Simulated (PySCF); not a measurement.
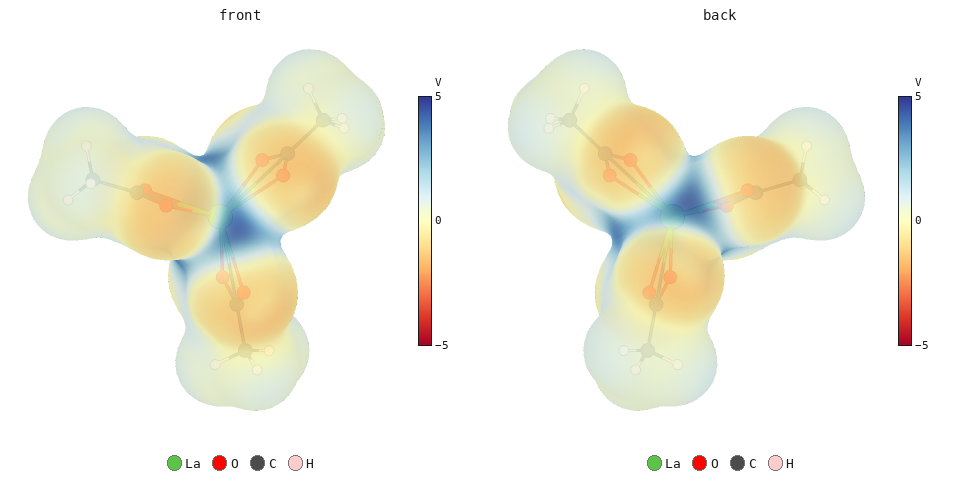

Figure 1: C$_{6}$H$_{9}$LaO$_{6}$. The electrostatic potential painted on the density surface at 0.002 e/bohr³, seen from the front and from behind; red is negative and blue positive.

Core potentials replace the inner electrons of La.

The calculation used RKS B3LYP, La lcecp-1-SVP with ECP46, O def2-SVP, C def2-SVP, H def2-SVP; non-relativistic Hamiltonian with scalar-relativistic core potentials where named; density fitting (PySCF 2.14.0).

```xyz
22

La    0.0000    0.0000   -0.0005
O     2.2176    0.0000    1.0861
O     2.2158    0.0000   -1.1187
C     2.8539    0.0000   -0.0187
C     4.3603    0.0000   -0.0072
H     4.7628    0.0000   -1.0273
H     4.7169    0.8845    0.5429
H     4.7169   -0.8845    0.5429
O    -1.1088    1.9205    1.0861
O    -1.1079    1.9189   -1.1187
C    -1.4270    2.4716   -0.0187
C    -2.1801    3.7761   -0.0072
H    -2.3814    4.1247   -1.0273
H    -3.1245    3.6427    0.5429
H    -1.5925    4.5272    0.5429
O    -1.1088   -1.9205    1.0861
O    -1.1079   -1.9189   -1.1187
C    -1.4270   -2.4716   -0.0187
C    -2.1801   -3.7761   -0.0072
H    -2.3814   -4.1247   -1.0273
H    -1.5925   -4.5272    0.5429
H    -3.1244   -3.6427    0.5429
```

### Which sites attract a positive test charge, and which a negative one?

A positive charge is drawn to the negative regions and a negative charge to the positive ones. The most negative region (about −1.4 V) lies over the O atoms, the most positive (about +4.0 V) over La1.

### How polar is the molecule by this calculation?

Its dipole moment is 0.26 D.

Run time: the PySCF run behind this (22 atoms in its input) took 29 s of wall time on 4 threads of Arm Neoverse V1. The host was shared, so the time is rough.
